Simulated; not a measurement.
**MgO (4H polytype) (P6_3mc): the gap up the ladder of methods**

Wanted: a ladder of band gaps for MgO (4H polytype) (P6_3mc), from density functionals to G0W0.

Method: density functionals, hybrids and G0W0, plane waves, PAW.

The structure was built from a prototype and need not be the compound's stable phase.

In doubt: masses and optical values from hybrid runs of this build are listed as unsure (step 6), which bears on the screening that GW takes from such a start.

**1. The starting structure**

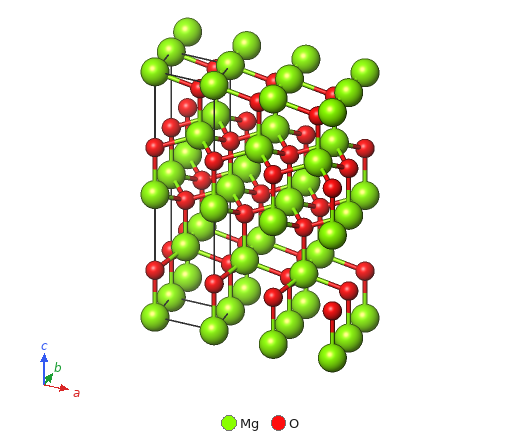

Start, viewed slightly off an axis; magnesium green, oxygen red. 3×2×1 cells are drawn. Bonds to atoms that aren't drawn are left out. Some periodic images of atoms are drawn too.

Coordinates:

```cif
data_structure
_symmetry_space_group_name_H-M 'P6_3mc'
_symmetry_Int_Tables_number 186
_cell_length_a 3.2156
_cell_length_b 3.2156
_cell_length_c 10.2833
_cell_angle_alpha 90.000
_cell_angle_beta 90.000
_cell_angle_gamma 120.000
_cell_volume 92.09
loop_
_atom_site_label
_atom_site_type_symbol
_atom_site_symmetry_multiplicity
_atom_site_Wyckoff_symbol
_atom_site_fract_x
_atom_site_fract_y
_atom_site_fract_z
_atom_site_occupancy
Mg1 Mg 2 a 0.00000 0.00000 0.99778 1
Mg2 Mg 2 b 0.33333 0.66667 0.24911 1
O1 O 2 a 0.00000 0.00000 0.18923 1
O2 O 2 b 0.33333 0.66667 0.43888 1
```

The structure was relaxed with LDA. This is not the form that MgO usually takes at ambient conditions. The runs that relaxed it are not among those shown.

The logs state that the PAW files were generated under PBE.

**2. LDA on the 12×12×2 mesh**

Levels along a band path and on the mesh show where this functional puts the band edges.

This step: DFT, LDA, plane waves, PAW; PAW set soft_1.

input.yaml reads:

```yaml
crystal:
  lattice:
    - [3.2156474705, 0.0, 0.0]
    - [-1.6078237353, 2.7848323991, 0.0]
    - [0.0, 0.0, 10.2832698745]
  atoms:
    - { symbol: Mg, position: [0.0, 0.0, -0.0022218417] }
    - { symbol: Mg, position: [0.3333333333, 0.6666666667, 0.2491126581] }
    - { symbol: Mg, position: [0.0, 0.0, 0.4977781583] }
    - { symbol: Mg, position: [0.6666666667, 0.3333333333, 0.7491126581] }
    - { symbol: O, position: [0.0, 0.0, 0.1892272191] }
    - { symbol: O, position: [0.3333333333, 0.6666666667, 0.4388819645] }
    - { symbol: O, position: [0.0, 0.0, 0.6892272191] }
    - { symbol: O, position: [0.6666666667, 0.3333333333, 0.9388819645] }
kpoints:
  mp_grid: { grid: [12, 12, 2] }
  band_path:
    path:
      - [[0.0, 0.0, 0.0], [0.5, 0.0, 0.0], [0.33333333, 0.33333333, 0.0], [0.0, 0.0, 0.0], [0.0, 0.0, 0.5], [0.5, 0.0, 0.5], [0.33333333, 0.33333333, 0.5], [0.0, 0.0, 0.5]]
      - [[0.5, 0.0, 0.5], [0.5, 0.0, 0.0]]
      - [[0.33333333, 0.33333333, 0.5], [0.33333333, 0.33333333, 0.0]]
    npoints: 10
hamiltonian:
  xc: lda
  pseudopotentials: { kind: paw, paw: { folder: soft_1 }, xc_functional: pbe }
scf:
  occupations: { method: fermi_dirac, width: 0.02 }
  n_extra_bands: 6
output:
  eigenvalues: true
  write_density: true
  write_potential: true
  elf: true
  volumetric_format: npy
```

Launch:

```bash
dft run input.yaml --threads 4 --pin off --max-ram 17510MiB --backend cpu --events-out ev --progress --plain --runs-dir out
```

Numbers of over 12 decimals in the logs are rounded to 6 here.

Output:

```text
scf.n_extra_bands = 6 over 32 filled bands (N_el = 64.0): the run solves 38 bands
Engine: dft, aarch64-unknown-linux-gnu
Pseudopotentials: kind: paw
Pseudopotential: Mg, paw, valence charge 10, recommended cutoff 420 eV (normal), soft_1/Mg.paw
Pseudopotential: O, paw, valence charge 6, recommended cutoff 420 eV (normal), soft_1/O.paw
Functional definition: SPW92
  exchange = slater_x
  correlation = pw_c
Crystal: 8 atoms, lattice volume = 92.087 Å³
Basis set: ecut = 420 eV, 1823 PW (Γ)
Bands: 38, of which v1, the nominal top of the filled ones, is band 32 counted from 1 (31 counted from 0)
Symmetry: 12 space group operations
Space group: P63mc (ITA 186), of the structure as read, at distance tolerance 4.5e-5 Å
k-points: 38 of 288
Non-local potential: Mg, projectors of the file, l = 0: 3, l = 1: 2, l = 2: 1
Non-local potential: O, projectors of the file, l = 0: 2, l = 1: 2, l = 2: 1
PAW form: soft (Blöchl's): semilocal exchange-correlation on the pseudo side does not see the compensation charge
PAW frozen core: Mg, regenerated for the run's functional, and the local potential with it (the file was generated under x = pbe(κ = 0.804, μ = 0.219515), c = pbe(β = 0.066725))
PAW frozen core: O, regenerated for the run's functional, and the local potential with it (the file was generated under x = pbe(κ = 0.804, μ = 0.219515), c = pbe(β = 0.066725))
PAW one-centre angular grid: Mg, 110 points (default); XC on 64 Gauss nodes
PAW one-centre angular grid: O, 110 points (default); XC on 64 Gauss nodes
Initial density: superposition of atomic densities (chi_scale 0.1, normalization cell, long waves kept (reshape's long-wave potential 0.00 eV rms))
Initial wavefunctions: pseudopotential atomic-orbital guess
Functional: x = slater, c = lda
SCF iter   1: F=—  HF=-9839.929796 eV  |F-HF|=—  |Δ(HF+E_count)|=         —  Δρ=6.64e-2  dr2=3.40e0  ethr=3.10e-3  ⟨swp⟩=6.5  Hψ=6308  notcnv=0
preconditioner: auto → Resta (q_TF=auto, 2.568 Å⁻¹)  ε∞=3.6  [insulator: Δε(μ)=4.017 eV  Ē_g=13.584 eV  σ=0.020 eV  W_gap=1.00  n_scr=38 (ndim 8)  ℏωp=21.9 eV  f_vac=0.000  D(μ)=0.00/eV (n_scr^D=0)  ε∞_Penn≈3.6]
SCF iter   2: F=—  HF=-9839.197568 eV  |F-HF|=—  |Δ(HF+E_count)|=   7.32e-1  Δρ=3.59e-2  dr2=1.07e0  ethr=3.10e-3  ⟨swp⟩=2.2  Hψ=2681  notcnv=0  defer=69
SCF iter   3: F=—  HF=-9838.990301 eV  |F-HF|=—  |Δ(HF+E_count)|=   2.07e-1  Δρ=8.82e-3  dr2=8.68e-2  ethr=1.67e-3  ⟨swp⟩=2.9  Hψ=2595  notcnv=0  defer=69
SCF iter   4: F=—  HF=-9838.976614 eV  |F-HF|=—  |Δ(HF+E_count)|=   1.37e-2  Δρ=4.81e-3  dr2=1.51e-2  ethr=1.36e-4  ⟨swp⟩=2.0  Hψ=2114  notcnv=0  defer=69
SCF iter   5: F=—  HF=-9838.973837 eV  |F-HF|=—  |Δ(HF+E_count)|=   2.78e-3  Δρ=1.04e-3  dr2=6.07e-4  ethr=2.35e-5  ⟨swp⟩=2.0  Hψ=2090  notcnv=0  defer=69
SCF iter   6: F=—  HF=-9838.974288 eV  |F-HF|=—  |Δ(HF+E_count)|=   4.51e-4  Δρ=3.71e-4  dr2=9.22e-5  ethr=9.48e-7  ⟨swp⟩=2.3  Hψ=1926  notcnv=0  defer=69
SCF iter   7: F=—  HF=-9838.974274 eV  |F-HF|=—  |Δ(HF+E_count)|=   1.43e-5  Δρ=7.75e-5  dr2=3.24e-6  ethr=1.44e-7  ⟨swp⟩=2.0  Hψ=2014  notcnv=0  defer=69
SCF iter   8: F=—  HF=-9838.974277 eV  |F-HF|=—  |Δ(HF+E_count)|=   3.33e-6  Δρ=1.24e-5  dr2=1.44e-7  ethr=5.07e-9  ⟨swp⟩=2.1  Hψ=1773  notcnv=0  defer=69
SCF iter   9: F=-9838.974277 eV  HF=-9838.974277 eV  |F-HF|=7.00e-10  |Δ(HF+E_count)|=   6.47e-8  Δρ=2.84e-6  dr2=6.31e-9  ethr=1.56e-10  ⟨swp⟩=8.2  Hψ=3931  notcnv=0
SCF 1 converged in 9 iterations: F = -9838.974277 eV  dr2 = 6.31e-9
[...]
NSCF: frozen V_eff on 93 k-points
SCF converged after 9 iterations
Free energy (F): -9838.974277 eV
Harris-Foulkes:  -9838.974277 eV  (|F-HF|=7.00e-10)
Internal energy: -9838.974277 eV  (E = F + TS)
E sigma→0 (E₀):  -9838.974277 eV
Fermi energy:    6.472344 eV
--- Per-component energies (eV) ---
  E_band       = -1335.791215
  E_kinetic    = 966.324998
  E_local      = -7756.029852  (includes V_loc(G=0)·N_el)
  E_nonlocal   = 998.853764
  E_hartree    = 2655.252044
  E_xc         = -394.038901
  E_vxc        = -508.302187  (∫ρ·V_xc dr)
  E_paw        = -1723.422342  (= ΣΔE_a)
  E_vpaw       = -347.146726  (= ΣTr[D̂ρ^β])
  E_aug_tail   = 0.002105  (compensation charges beyond the density's cutoff)
  E_ewald      = -4586.905697
  E_core_change = 0.989603  (= ΣΔE_core)
  E_smearing   = -0.000000  (= −TS)
  E_closure    = -0.000000  (closes the sum)
  Σ components = -9838.974277   (vs F -9838.974277, Δ=0.00e0)
--- Band table (eV; the first three rows and the last of 38) ---
  k-point 0: bands = [... 28 lower, 4.3723, 4.4795, 4.4795, 4.6112, 8.3017, 10.6518, 10.7591, 13.3452, ... 2 higher]
  k-point 1: bands = [... 28 lower, 4.4451, 4.4451, 4.4451, 4.4451, 9.1441, 9.1441, 12.2687, 12.2687, ... 2 higher]
  k-point 2: bands = [... 28 lower, 4.3267, 4.3442, 4.4807, 4.5963, 8.6597, 10.8091, 10.9269, 13.5292, ... 2 higher]
  k-point 37: bands = [... 28 lower, 4.0129, 4.0129, 4.0662, 4.0662, 12.5469, 12.5469, 13.1680, 13.1680, ... 2 higher]
```

Run time: 6.6 s. Hardware: 4 threads of Arm Neoverse V1, shared host; peak memory 0.47 GiB; 26 s of CPU time.

The column dr2 measures how far the density is from self-consistency, as an energy; F and HF (Harris–Foulkes) agree once it is small.

Numbers from this step:

| Property | Result |
| --- | --- |
| filled bands | 32 |
| gap | 3.690 eV |
| valence top at | Γ |
| conduction bottom at | Γ |
| least direct gap | 3.690 eV |

Over mesh and path the gap is 3.690 eV, direct, at k = Γ.

**3. HSE06 on the 6×6×2 mesh**

HSE06 mixes in a quarter of exact exchange at short range.

This step: DFT, HSE06, plane waves, PAW; PAW set soft_1.

input.yaml reads:

```yaml
crystal:
  lattice:
    - [3.2156474705, 0.0, 0.0]
    - [-1.6078237353, 2.7848323991, 0.0]
    - [0.0, 0.0, 10.2832698745]
  atoms:
    - { symbol: Mg, position: [0.0, 0.0, -0.0022218417] }
    - { symbol: Mg, position: [0.3333333333, 0.6666666667, 0.2491126581] }
    - { symbol: Mg, position: [0.0, 0.0, 0.4977781583] }
    - { symbol: Mg, position: [0.6666666667, 0.3333333333, 0.7491126581] }
    - { symbol: O, position: [0.0, 0.0, 0.1892272191] }
    - { symbol: O, position: [0.3333333333, 0.6666666667, 0.4388819645] }
    - { symbol: O, position: [0.0, 0.0, 0.6892272191] }
    - { symbol: O, position: [0.6666666667, 0.3333333333, 0.9388819645] }
kpoints:
  mp_grid: { grid: [6, 6, 2] }
  band_path:
    path:
      - [0.0, 0.0, 0.0]
      - [0.5, 0.0, 0.0]
      - [0.33333333, 0.33333333, 0.0]
      - [0.0, 0.0, 0.5]
      - [0.5, 0.0, 0.5]
      - [0.33333333, 0.33333333, 0.5]
    npoints: 1
hamiltonian:
  xc: hse06
  pseudopotentials: { kind: paw, paw: { folder: soft_1 } }
scf:
  occupations: { method: fixed }
  n_extra_bands: 6
output:
  eigenvalues: true
```

Output:

```text
[...]
davidson cushion auto → on  (no smearing: the cushion is to keep the highest requested band from converging to the state above it; pin scf.eigensolver.cushion to override)
Crystal: 8 atoms, lattice volume = 92.087 Å³
Basis set: ecut = 420 eV, 1823 PW (Γ)
Bands: 38, of which v1, the nominal top of the filled ones, is band 32 counted from 1 (31 counted from 0)
Symmetry: 12 space group operations
[...]
k-points: 14 of 72
[...]
SCF iter   1: F=—  HF=-9976.299119 eV  |F-HF|=—  |Δ(HF+E_count)|=         —  Δρ=7.25e-2  dr2=4.09e0  ethr=1.00e-1  ⟨swp⟩=6.3  Hψ=1630  notcnv=0
[...]
SCF iter   5: F=-9975.744326 eV  HF=-9975.744583 eV  |F-HF|=2.57e-4  |Δ(HF+E_count)|=   5.91e-3  Δρ=8.62e-4  dr2=4.97e-4  ethr=7.06e-6  ⟨swp⟩=3.0  Hψ=1500  notcnv=0
SCF 1 stopped early in 5 iterations: F = -9975.744326 eV  dr2 = 4.97e-4
[...]
hybrid outer 2: dexx = +4.941e-7 eV, tail = 1.21e-7 eV, Δε = 2.93e-3 eV (about 1.79e-4 eV left of the loop's levels)
NSCF: frozen V_eff on 6 k-points
hybrid SCF converged: 2 outer / 9 inner (+5 warm-up), last move |dexx| = 4.94e-7 eV, tail = 1.21e-7 eV
Stability not checked: this state was not tested for a lower state beside it, because the functional holds exact exchange (a hybrid, or Hartree-Fock), whose exchange loop this test does not read (fock_operator; see scf.lower_state_search)
Free energy (F): -9976.433461 eV
Frozen-core exchange: fock
[...]
Internal energy: -9976.433461 eV  (E = F + TS)
E sigma→0 (E₀):  -9976.433461 eV
Fermi energy:    3.750552 eV
[...]
--- Band table (eV; the first three rows and the last of 14) ---
  k-point 0: bands = [... 28 lower, 3.4906, 3.6097, 3.6097, 3.7506, 9.1803, 11.6198, 11.7454, 14.5246, ... 2 higher]
  k-point 1: bands = [... 28 lower, 3.5715, 3.5715, 3.5715, 3.5715, 10.0177, 10.0177, 13.3776, 13.3776, ... 2 higher]
  k-point 2: bands = [... 28 lower, 3.3683, 3.3837, 3.5905, 3.6829, 10.3735, 12.1692, 12.3477, 14.8891, ... 2 higher]
  k-point 13: bands = [... 28 lower, 3.1229, 3.1229, 3.1606, 3.1606, 13.6063, 13.6063, 14.2790, 14.2790, ... 2 higher]
```

Elapsed: 34 s, on 4 threads; peak memory 1.4 GiB.

Numbers from this step:

```
gap                     : 5.430 eV
valence top at          : Γ
conduction bottom at    : Γ
least direct gap        : 5.430 eV
exact-exchange fraction : 0.25
```

Over mesh and listed points the gap is 5.430 eV, direct, at k = Γ. HSE06 against LDA: 5.430 − 3.690 = +1.740 eV. The runs also differ in mesh (12×12×2 and 6×6×2), so how much of this comes from the functional alone is not known.

**4. PBE0 on the 6×6×2 mesh**

PBE0 mixes in a quarter of exact exchange at all distances.

This step: DFT, PBE0, plane waves, PAW; PAW set soft_1.

input.yaml, as its differences from that of step 3:

```diff
@@ -26,3 +26,3 @@
 hamiltonian:
-  xc: hse06
+  xc: pbe0
   pseudopotentials: { kind: paw, paw: { folder: soft_1 } }
@@ -33 +33,5 @@
   eigenvalues: true
+  write_density: true
+  write_potential: true
+  elf: true
+  volumetric_format: npy
```

Output:

```text
[...]
Crystal: 8 atoms, lattice volume = 92.087 Å³
Basis set: ecut = 420 eV, 1823 PW (Γ)
Bands: 38, of which v1, the nominal top of the filled ones, is band 32 counted from 1 (31 counted from 0)
Symmetry: 12 space group operations
[...]
k-points: 14 of 72
[...]
SCF iter   1: F=—  HF=-9976.298723 eV  |F-HF|=—  |Δ(HF+E_count)|=         —  Δρ=7.25e-2  dr2=4.09e0  ethr=1.00e-1  ⟨swp⟩=6.3  Hψ=1630  notcnv=0
[...]
Fermi energy:    3.351613 eV
[...]
--- Band table (eV; the first three rows and the last of 14) ---
  k-point 0: bands = [... 28 lower, 3.0853, 3.2098, 3.2098, 3.3516, 9.4942, 11.9657, 12.0907, 14.8783, ... 2 higher]
  k-point 1: bands = [... 28 lower, 3.1695, 3.1695, 3.1695, 3.1695, 10.3452, 10.3452, 13.7302, 13.7302, ... 2 higher]
  k-point 2: bands = [... 28 lower, 2.9615, 2.9771, 3.1872, 3.2808, 10.7059, 12.5182, 12.6968, 15.2448, ... 2 higher]
  k-point 13: bands = [... 28 lower, 2.7130, 2.7130, 2.7503, 2.7503, 13.9517, 13.9517, 14.6258, 14.6258, ... 2 higher]
[key lines of the parts left out:]
Free energy (F): -9977.424003 eV
```

Wall time 35 s (4 threads); peak memory 1.4 GiB; 2.1 min of CPU time.

Numbers from this step:

- gap: 6.143 eV
- valence top at: Γ
- conduction bottom at: Γ
- least direct gap: 6.143 eV
- exact-exchange fraction: 0.25

Over mesh and listed points the gap is 6.143 eV, direct, at k = Γ. PBE0 against HSE06: 6.143 − 5.430 = +0.713 eV, with the same mesh, files and cutoff, and both edges at the same k points.

**5. G0W0@LDA, 6×6×2 mesh, 274 empty bands, screening to 120 eV, PAW set soft_1 files**

G0W0 replaces the xc potential by a self-energy built once from the orbitals of the start. Levels are corrected in the window of bands that the input names, at points of the mesh.

This step: G0W0 on LDA, plane waves, PAW; PAW set soft_1.

input.yaml, as its differences from that of step 4:

```diff
@@ -16,22 +16,12 @@
   mp_grid: { grid: [6, 6, 2] }
-  band_path:
-    path:
-      - [0.0, 0.0, 0.0]
-      - [0.5, 0.0, 0.0]
-      - [0.33333333, 0.33333333, 0.0]
-      - [0.0, 0.0, 0.5]
-      - [0.5, 0.0, 0.5]
-      - [0.33333333, 0.33333333, 0.5]
-    npoints: 1
 hamiltonian:
-  xc: pbe0
-  pseudopotentials: { kind: paw, paw: { folder: soft_1 } }
+  xc: lda
+  pseudopotentials: { kind: paw, paw: { folder: soft_1 }, xc_functional: pbe }
 scf:
   occupations: { method: fixed }
-  n_extra_bands: 6
-output:
-  eigenvalues: true
-  write_density: true
-  write_potential: true
-  elf: true
-  volumetric_format: npy
+gw:
+  n_empty_bands: 274
+  ecut_chi: 120.0
+  qp_bands: [v2, c2]
+  qp_kpoints: band_edges
+  screening: { model: contour_deformation }
```

Output:

```text
[...]
Crystal: 8 atoms, lattice volume = 92.087 Å³
Basis set: ecut = 420 eV, 1823 PW (Γ)
Bands: 40, of which v1, the nominal top of the filled ones, is band 32 counted from 1 (31 counted from 0)
Symmetry: 12 space group operations
[...]
k-points: 14 of 72
[...]
1    34      9.1441    -9.1078    -3.1915   -13.4663  0.8304    10.3225    10.3111  root
[...]
12    31      3.9959   -25.3362     4.4897   -19.6133  0.7610     2.7380     2.7627  root
    12    32      4.3148   -25.8502     4.4561   -20.2209  0.7624     3.1208     3.1418  root
    12    33     12.5573    -5.7027    -4.0079   -11.0024  0.8194    13.8707    13.8491  root
    12    34     12.5573    -5.7027    -4.0079   -11.0024  0.8194    13.8707    13.8491  root
[key lines of the parts left out:]
SCF converged after 9 iterations
Free energy (F): -9838.973807 eV
Fermi energy:    4.611325 eV
```

Elapsed: 3.3 min, on 4 threads; peak memory 1.4 GiB; 12 min of CPU time.

Numbers from this step:

| Quantity | Value |
| --- | --- |
| bands summed | 306 |
| RPA ε∞ on this mesh (eigenvalues) | 2.927, 2.927, 2.962 |
| plane waves in the screening matrix | 265 |
| G0W0 gap over the corrected points | 5.888 eV |
| k of the valence top | 0, 0, 0 |
| k of the conduction bottom | 0, 0, 0 |
| starting gap on the mesh | 3.690 eV |
| Z at the valence top | 0.7644 |
| Z at the conduction bottom | 0.8402 |
| least direct G0W0 gap over the corrected points | 5.888 eV |

Over 13 of 14 irreducible mesh points the G0W0 gap is 5.888 eV, direct, at k = Γ. The LDA gap of this run on the mesh is 3.690 eV. The two states that bound the G0W0 gap lie that far apart at the start, so the correction of the gap is 5.888 − 3.690 = +2.198 eV.

**6. G0W0@HSE06, 6×6×2 mesh, 274 empty bands, screening to 120 eV, PAW set soft_1 files**

This step: G0W0 on HSE06, plane waves, PAW; PAW set soft_1.

input.yaml, as its differences from that of step 5:

```diff
@@ -17,4 +17,4 @@
 hamiltonian:
-  xc: lda
-  pseudopotentials: { kind: paw, paw: { folder: soft_1 }, xc_functional: pbe }
+  xc: hse06
+  pseudopotentials: { kind: paw, paw: { folder: soft_1 } }
 scf:
```

Output:

```text
[...]
Crystal: 8 atoms, lattice volume = 92.087 Å³
Basis set: ecut = 420 eV, 1823 PW (Γ)
Bands: 40, of which v1, the nominal top of the filled ones, is band 32 counted from 1 (31 counted from 0)
Symmetry: 12 space group operations
[...]
k-points: 14 of 72
[...]
SCF iter   1: F=—  HF=-9976.312365 eV  |F-HF|=—  |Δ(HF+E_count)|=         —  Δρ=7.24e-2  dr2=4.08e0  ethr=1.00e-1  ⟨swp⟩=7.1  Hψ=1798  notcnv=0
[...]
1    33     10.0177    -8.0865    -3.0294   -11.9372  0.8633    10.8426    10.8390  root
     1    34     10.0177    -8.0865    -3.0294   -11.9372  0.8633    10.8426    10.8390  root
[...]
12    31      3.0929   -25.4732     3.9216   -20.8531  0.8020     2.3896     2.3945  root
    12    32      3.4323   -25.9082     3.8956   -21.3720  0.8030     2.7878     2.7917  root
    12    33     13.6174    -5.1026    -3.5569    -9.4138  0.8547    14.3760    14.3717  root
    12    34     13.6174    -5.1026    -3.5569    -9.4138  0.8547    14.3760    14.3717  root
[key lines of the parts left out:]
Free energy (F): -9976.433461 eV
Fermi energy:    3.750550 eV
```

It took 4.9 min on 4 threads; peak memory 1.9 GiB.

Numbers from this step:

| Property | Result |
| --- | --- |
| bands summed | 306 |
| RPA ε∞ on this mesh (eigenvalues) | 2.423, 2.423, 2.446 |
| plane waves in the screening matrix | 265 |
| G0W0 gap over the corrected points | 6.745 eV |
| k of the valence top | 0, 0, 0 |
| k of the conduction bottom | 0, 0, 0 |
| starting gap on the mesh | 5.430 eV |
| Z at the valence top | 0.8045 |
| Z at the conduction bottom | 0.8698 |
| least direct G0W0 gap over the corrected points | 6.745 eV |

Over 13 of 14 irreducible mesh points the G0W0 gap is 6.745 eV, direct, at k = Γ. The HSE06 gap of this run on the mesh is 5.430 eV. The two states that bound the G0W0 gap lie that far apart at the start, so the correction of the gap is 6.745 − 5.430 = +1.315 eV. G0W0@HSE06 against G0W0@LDA with 306 bands: 6.745 − 5.888 = +0.857 eV, with the same mesh, files and cutoffs, and both edges at the same k points.

(Continued in part 2 of 2.)

[Paths, hosts, dates, memory and timing lines, banners, echoed tables and standing remarks are left out of the program output.]

[Logs are printed without paths, hosts, clocks, repeated set-up lines and the standing remarks that a program may print on its own settings, such as how far it seeks lower states.]

[Runs of the session that timed out or met a known fault of the program may be left out.]

[Cells called generated may have been cut or substituted from an entry of the Crystallography Open Database or the Materials Project.]

[Hosts, paths, dates, database ids (printed as entryN), source tags and the programs' standing remarks are cut or masked in the printed files.]

[Where an RPA ε∞ is given, it is that of the G0W0 mesh and is not shown converged in it. Names of k-points follow the symmetry that the program found, which can be lower than the space group named. Band edges on a path are those of the sampled points; other points can move an edge, and change direct to indirect where valleys lie close.]

[Hybrid gaps are those of their k-mesh and are not shown converged in it.]
